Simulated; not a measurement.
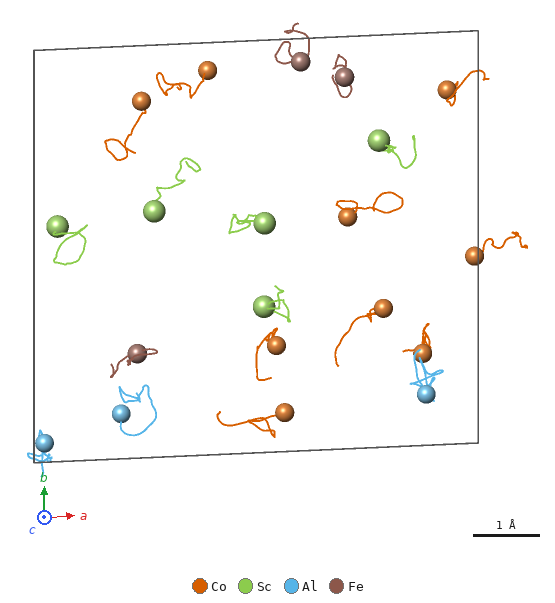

Molecular dynamics of an amorphous cell of composition Sc5Al3Fe3Co9 (20 atoms in the cell), 279 fs long. Lines trace each atom's path, in the colour of its element; spheres stand at the starting positions. Seen along the c axis in the simulation cell.

Computed with DFT PBE, scalar-relativistic, plane waves, PAW. Settings: plane-wave cutoff 420 eV; k-point mesh 1 × 1 × 1; Fermi-Dirac smearing 0.208 eV; volume 0.96 times that of the reference cell; set temperature 2410 K; time step 3 fs.

Q: How do the atoms move?

A: In the second half of the run the atoms are, in the root-mean-square, this far from where they began (common drift taken out): Co 0.65 Å, Sc 0.58 Å, Fe 0.50 Å, Al 0.37 Å. Against the typical shortest distance between atoms in the first frame, about 2.3 Å these are large excursions, but over 279 fs one can't yet tell strong vibration from the start of diffusion. Over the second half the temperature averages 2431 K (spread ±437 K). The potential energy still changes at the end, so equilibrium isn't shown. The potential energy in the second half lies on average 110 meV per atom above the first frame. The mean pressure there is 3.8 GPa.

Limits of the set-up: the k-point mesh may be coarse for a cell with partly filled bands; the periodic images lie only 6.3 Å apart, so the values are limited by the cell's size.

The run took 4.8 min on 2 threads of Arm Neoverse V2, with other jobs on the host, peak memory 0.64 GiB.
